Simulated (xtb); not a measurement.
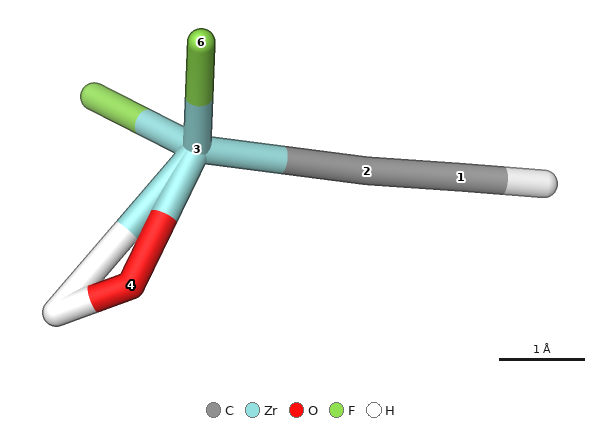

Fig. 1: The structure (stick view, seen at a tilt; atoms are numbered from 1 in the order of the input). Sticks mark near contacts. Bond lengths as drawn: C–C 1.21 Å, C–H 1.06 Å, C–Zr 2.19 Å, F–Zr 1.87 to 1.88 Å, H–O 0.97 Å, H–Zr 2.57 Å and O–Zr 1.87 Å.

# Energy and gradient calculation of C₂H₂F₂OZr

- system: C₂H₂F₂OZr
- method: GFN2-xTB (xtb 6.7.1 later snapshot)

The geometry was optimised with GFN2-xTB.

Input (mol.xyz)
```
8

C      2.21832    -1.17753    -0.64791
C      1.22486    -0.58745    -0.28738
Zr    -0.50015     0.56144     0.41813
O     -2.12370    -0.32218     0.14592
F     -0.74504     2.12740    -0.58617
F     -0.24146     1.06357     2.20324
H      3.08090    -1.70097    -0.96779
H     -2.91372     0.03572    -0.27804
```

Hardware: 1 thread of Arm Neoverse V1, 24 GiB of memory available, shared host.

Launched with:
```bash
xtb mol.xyz --chrg 0 -u 0 --acc 3 --grad | tee out.txt
```

The program's output
```
* xtb version 6.7.1
   ID    Z sym.   atoms
    1    6 C      1, 2
    2   40 Zr     3
    3    8 O      4
    4    9 F      5, 6
    5    1 H      7, 8

           -------------------------------------------------
          |                Calculation Setup                |
           -------------------------------------------------

          program call               : xtb mol.xyz --chrg 0 -u 0 --acc 3 --grad
          coordinate file            : mol.xyz
          omp threads                :                     1

           -------------------------------------------------
          |                 G F N 2 - x T B                 |
           -------------------------------------------------

      * Hamiltonian:
        H0-scaling (s, p, d)           1.850000    2.230000    2.230000
        zeta-weighting                 0.500000
      * Dispersion:
        s8                             2.700000
        a1                             0.520000
        a2                             5.000000
        s9                             5.000000
      * Repulsion:
        kExp                           1.500000    1.000000
        rExp                           1.000000
      * Coulomb:
        alpha                          2.000000
        third order                    shell-resolved
        anisotropic                    true
        a3                             3.000000
        a5                             4.000000
        cn-shift                       1.200000
        cn-exp                         4.000000
        max-rad                        5.000000

          ...................................................
          :                      SETUP                      :
          :.................................................:
          :  # basis functions                  32          :
          :  # atomic orbitals                  31          :
          :  # shells                           15          :
          :  # electrons                        34          :
          :  max. iterations                   250          :
          :  Hamiltonian                  GFN2-xTB          :
          :  restarted?                      false          :
          :  GBSA solvation                  false          :
          :  PC potential                    false          :
          :  electronic temp.          300.0000000     K    :
          :  accuracy                    3.0000000          :
          :  -> integral cutoff          0.2022879E+02      :
          :  -> integral neglect         0.3000000E-07      :
          :  -> SCF convergence          0.3000000E-05 Eh   :
          :  -> wf. convergence          0.3000000E-03 e    :
          :  Broyden damping             0.4000000          :
          :  net charge                          0          :
          :  unpaired electrons                  0          :
          ...................................................

 iter      E             dE          RMSdq      gap      omega  full diag
   1    -20.6541624 -0.206542E+02  0.128E+01    2.25       0.0  T
   2    -20.7754767 -0.121314E+00  0.638E+00    4.50       1.0  T
   3    -20.7528184  0.226583E-01  0.403E+00    3.81       1.0  T
   4    -20.7452312  0.758724E-02  0.277E+00    3.95       1.0  T
   5    -20.7862449 -0.410138E-01  0.867E-01    3.87       1.0  T
   6    -20.7868068 -0.561873E-03  0.269E-01    4.08       1.0  T
   7    -20.7868408 -0.340299E-04  0.176E-01    4.06       1.0  T
   8    -20.7868572 -0.163943E-04  0.174E-02    4.06       2.0  T
   9    -20.7868573 -0.633364E-07  0.385E-03    4.06       9.2  T
  10    -20.7868573 -0.769372E-08  0.159E-03    4.06      22.2  T
  11    -20.7868573 -0.193244E-08  0.465E-04    4.06      76.0  T

   *** convergence criteria satisfied after 11 iterations ***

         #    Occupation            Energy/Eh            Energy/eV
      -------------------------------------------------------------
         1        2.0000           -0.8480700             -23.0772
       ...           ...                  ...                  ...
        11        2.0000           -0.4917535             -13.3813
        12        2.0000           -0.4903809             -13.3439
        13        2.0000           -0.4629819             -12.5984
        14        2.0000           -0.4584887             -12.4761
        15        2.0000           -0.4341601             -11.8141
        16        2.0000           -0.4293560             -11.6834
        17        2.0000           -0.4287998             -11.6682 (HOMO)
        18                         -0.2796751              -7.6103 (LUMO)
        19                         -0.2766272              -7.5274
        20                         -0.2508312              -6.8255
        21                         -0.2346743              -6.3858
        22                         -0.2250612              -6.1242
       ...                                ...                  ...
        31                          1.2047799              32.7837
      -------------------------------------------------------------
                  HL-Gap            0.1491247 Eh            4.0579 eV
             Fermi-level           -0.3542375 Eh           -9.6393 eV

 SCC (total)                   0 d,  0 h,  0 min,  0.005 sec
 SCC setup                      ...        0 min,  0.000 sec (  1.426%)
 Dispersion                     ...        0 min,  0.000 sec (  0.681%)
 classical contributions        ...        0 min,  0.000 sec (  0.155%)
 integral evaluation            ...        0 min,  0.001 sec ( 13.758%)
 iterations                     ...        0 min,  0.003 sec ( 58.068%)
 molecular gradient             ...        0 min,  0.001 sec ( 24.057%)
 printout                       ...        0 min,  0.000 sec (  1.616%)

         :::::::::::::::::::::::::::::::::::::::::::::::::::::
         ::                     SUMMARY                     ::
         :::::::::::::::::::::::::::::::::::::::::::::::::::::
         :: total energy             -20.603592141565 Eh    ::
         :: gradient norm              0.000081153048 Eh/a0 ::
         :: HOMO-LUMO gap              4.057889500944 eV    ::
         ::.................................................::
         :: SCC energy               -20.786853170501 Eh    ::
         :: -> isotropic ES            0.096340319010 Eh    ::
         :: -> anisotropic ES         -0.005812563806 Eh    ::
         :: -> anisotropic XC          0.003983874546 Eh    ::
         :: -> dispersion             -0.003430919972 Eh    ::
         :: repulsion energy           0.183261028936 Eh    ::
         :: add. restraining           0.000000000000 Eh    ::
         :: total charge              -0.000000000000 e     ::
         :::::::::::::::::::::::::::::::::::::::::::::::::::::

           -------------------------------------------------
          |                Property Printout                |
           -------------------------------------------------

    * Orbital Energies and Occupations

         #    Occupation            Energy/Eh            Energy/eV
      -------------------------------------------------------------
         1        2.0000           -0.8480700             -23.0772
       ...           ...                  ...                  ...
         5        2.0000           -0.5675103             -15.4427
         6        2.0000           -0.5297798             -14.4160
         7        2.0000           -0.5104737             -13.8907
         8        2.0000           -0.5005512             -13.6207
         9        2.0000           -0.4977036             -13.5432
        10        2.0000           -0.4932290             -13.4214
        11        2.0000           -0.4917535             -13.3813
        12        2.0000           -0.4903809             -13.3439
        13        2.0000           -0.4629819             -12.5984
        14        2.0000           -0.4584887             -12.4761
        15        2.0000           -0.4341601             -11.8141
        16        2.0000           -0.4293560             -11.6834
        17        2.0000           -0.4287998             -11.6682 (HOMO)
        18                         -0.2796751              -7.6103 (LUMO)
        19                         -0.2766272              -7.5274
        20                         -0.2508312              -6.8255
        21                         -0.2346743              -6.3858
        22                         -0.2250612              -6.1242
        23                         -0.1578523              -4.2954
        24                         -0.1570340              -4.2731
        25                          0.0293935               0.7998
        26                          0.1401670               3.8141
        27                          0.2678493               7.2886
        28                          0.3854904              10.4897
       ...                                ...                  ...
        31                          1.2047799              32.7837
      -------------------------------------------------------------
                  HL-Gap            0.1491247 Eh            4.0579 eV
             Fermi-level           -0.3542375 Eh           -9.6393 eV

     #   Z          covCN         q      C6AA      α(0)
     1   6          1.926    -0.059    32.704     9.235
     2   6          1.787    -0.190    36.737     9.797
     3  40          2.886     1.343    96.831    23.678
     4   8          1.507    -0.627    25.951     6.870
     5   9          0.641    -0.441    14.083     4.429
     6   9          0.641    -0.441    14.081     4.428
     7   1          0.927     0.089     1.884     2.146
     8   1          0.883     0.326     0.639     1.251

 Mol. C6AA /au·bohr⁶  :       1239.749717
 Mol. C8AA /au·bohr⁸  :      58767.403144
 Mol. α(0) /au        :         61.833920

Wiberg/Mayer (AO) data.
largest (>0.10) Wiberg bond orders for each atom

 ---------------------------------------------------------------------------
     #   Z sym  total        # sym  WBO       # sym  WBO       # sym  WBO
 ---------------------------------------------------------------------------
     1   6      3.976 --     2      2.890     7      0.947     3      0.118
     2   6      3.904 --     1      2.890     3      0.898
     3  40      3.902 --     4      1.055     2      0.898     5      0.875
                             6      0.874     1      0.118
     4   8      2.009 --     3      1.055     8      0.838
     5   9      0.974 --     3      0.875
     6   9      0.973 --     3      0.874
     7   1      0.990 --     1      0.947
     8   1      0.894 --     4      0.838
 ---------------------------------------------------------------------------

Topologies differ in total number of bonds
Writing topology from bond orders to xtbtopo.mol

molecular dipole:
                 x           y           z       tot (Debye)
 q only:        0.108      -0.776      -0.618
   full:       -0.217      -0.488      -0.457       1.787
molecular quadrupole (traceless):
                xx          xy          yy          xz          yz          zz
 q only:        8.182      -1.097      -4.153       0.562      -0.385      -4.029
  q+dip:       12.043      -5.127      -5.401      -1.424       1.483      -6.642
   full:        9.999      -2.159      -4.788       0.152       0.120      -5.211

           -------------------------------------------------
          | TOTAL ENERGY              -20.603592141565 Eh   |
          | GRADIENT NORM               0.000081153048 Eh/α |
          | HOMO-LUMO GAP               4.057889500944 eV   |
           -------------------------------------------------

------------------------------------------------------------------------
------------------------------------------------------------------------
 total:
 *  cpu-time:     0 d,  0 h,  0 min,  0.013 sec
 * ratio c/w:     1.000 speedup
 SCF:
 *  cpu-time:     0 d,  0 h,  0 min,  0.005 sec
 * ratio c/w:     1.000 speedup
```

Standard error
```
normal termination of xtb
```

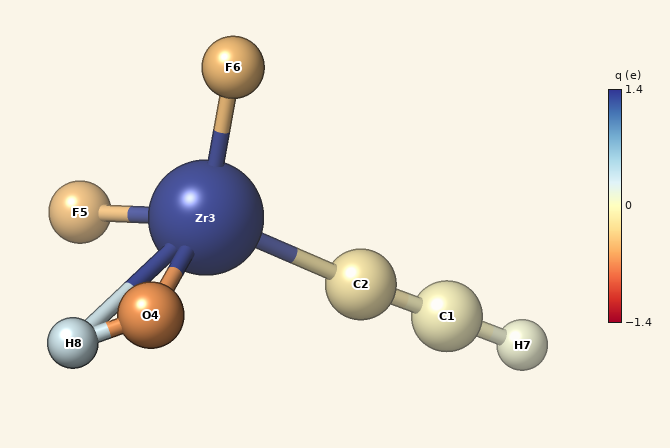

Fig. 2: Mulliken charges, as the colour of each atom (ball-and-stick view, seen at a tilt; atoms are numbered from 1 in the order of the input). By element: C −0.19 to −0.06, Zr +1.34, O −0.63, F −0.44 and H +0.09 to +0.33 e.

Summary

- outcome: converged
- electrons treated: 34
- total energy: −20.603592 hartree
- dispersion energy: −0.003431 hartree
- basis functions: 32
- largest force: 0.002 eV/Å
- HOMO: −11.67 eV
- LUMO: −7.61 eV
- dipole moment: 1.79 D
- peak memory: 0.073 GiB

Notes

Settings noted for this run: method = gfn2-xtb; task = gradient; x = {"accuracy": 3}; geo = {"prev": "A"}.
